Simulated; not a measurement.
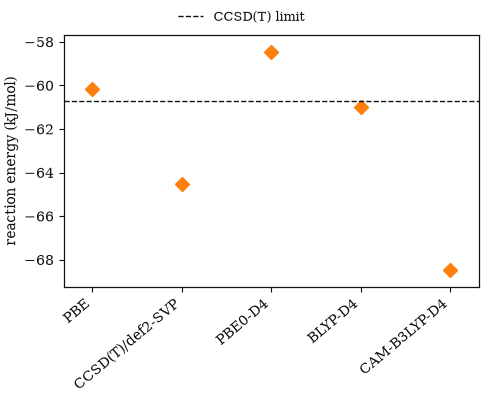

Electronic reaction energy of CH₁₀BNSi₂ (BN([SiH3])[SiH2]C) + GaH₂OF ([OH][GaH][F]) → GaSiH₄OF ([F][GaH][O][SiH3]) + CH₈BNSi (BN[SiH2]C) (SMILES in brackets) at several levels (functionals in def2-TZVPP unless a basis is named), isolated molecules at PBE0-D4 triple-zeta geometries, minima by their frequencies, no zero-point or thermal terms. The line is frozen-core CCSD(T) at the basis limit (MP2 extrapolated from triple and quadruple zeta, plus CCSD(T) less MP2 in a smaller set). No dispersion term is added to PBE. The distance of CCSD(T)/def2-SVP to the limit includes basis error.

Q: Which level comes closest to the line (CCSD(T) limit), and which misses most?

A: Closest BLYP-D4 (−61.0 kJ/mol), against −60.7 kJ/mol; farthest CAM-B3LYP-D4 (−68.5 kJ/mol).

Q: What do zero-point energy and temperature add?

A: Zero-point change 2.0 kJ/mol; at 298.15 K and 1 bar the CCSD(T) limit plus thermal terms gives an enthalpy of reaction of −57.9 and a free energy of −64.6 kJ/mol (harmonic PBE0-D4 modes, ideal gas).

Caveats: no scalar relativity up to krypton; outer-core shells are correlated without core-valence functions, which makes the correlated values less sure; one conformer of each flexible molecule.
